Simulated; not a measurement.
# Gate voltage at the highest density: 2H-MoSSe bilayer, 2H (AA')

A layer charged from two gates alike needs a voltage that grows with the carrier density; the slope is e over the total capacitance.

**Method.** Plane waves with PAW datasets (the program's set soft_2), PBE-D3(BJ); isolated slab, charged sheets 6 Å from the outer atoms behind model barriers, atoms held, Fermi-Dirac smearing of 0.02585 eV. The voltage is that of the gates (their mean) against the layer's Fermi level, from the uncharged case, which has a gap of 0.86 eV.

```
  run  added electrons (10¹³ per cm²)  gate voltage (V)
run 1                           −1.00             −0.87
run 2                           −2.00             −1.35
run 3                           −4.00             −2.31
run 4                           −7.00             −3.74
run 5                          −11.00                 ?
```

Q: Estimate the withheld value from the rows shown.

A least-squares line through the 4 rows shown has slope 0.4783 and intercept −0.3935; no row lies more than 0.01 V off it. The capacitance is 1.602/0.4783 = 3.35 µF/cm², against 2.95 µF/cm² for plates 6 Å apart in vacuum on both sides; it is the larger, as where the added charge has its centre outside the outer atoms (not examined here). The intercept is mostly the shift of the Fermi level from inside the gap to the band edge. At −11.00 it gives 0.4783 × (−11.00) + (−0.3935) = −5.65 V, beyond the rows fitted. Rounding and scatter of the rows alone allow about ±0.012 V there.

The run itself gives −5.65 V: a miss of 0.00 V, or 0.0 % of the value. The line holds within the rounding of the rows.

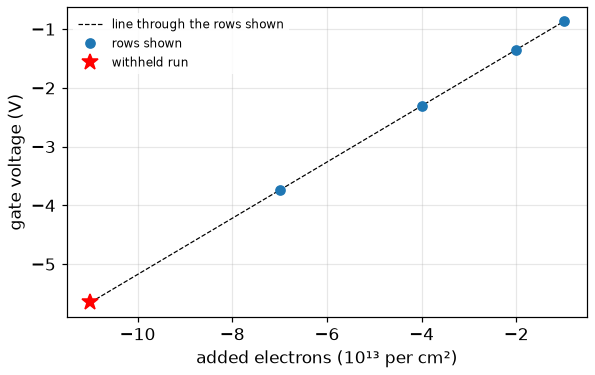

The fit and the withheld run.

Caveats: The gates are model sheets, not atoms, and low densities sample few k-points.

Measured cost of this study's runs, whether or not they are used above (PBE-D3(BJ), MoSeS, 6 atoms, cutoff 420 eV), all on 8 threads of Intel Xeon Platinum 8375C at 2.90GHz (Ice Lake), shared host:

| run | charge | k-mesh | wall time |
| --- | --- | --- | --- |
| cell relaxation | 0 | 12×12×1 | 48 s |
| SCF, bands and DOS | 0 | 54×54×1 | 2.6 min |
| SCF | +0.008948 | 54×54×1 | 2.5 min |
| SCF | +0.017898 | 54×54×1 | 2.7 min |
| SCF | +0.035794 | 54×54×1 | 2.8 min |
| SCF | +0.06264 | 54×54×1 | 2.8 min |
| SCF | +0.098436 | 54×54×1 | 2.7 min |
| SCF, bands and DOS | -0.017898 | 54×54×1 | 3 min |
| SCF, bands and DOS | -0.053692 | 54×54×1 | 3.1 min |

[Logs are printed without paths, hosts, clocks, repeated set-up lines and the standing remarks that a program may print on its own settings, such as how far it seeks lower states.]
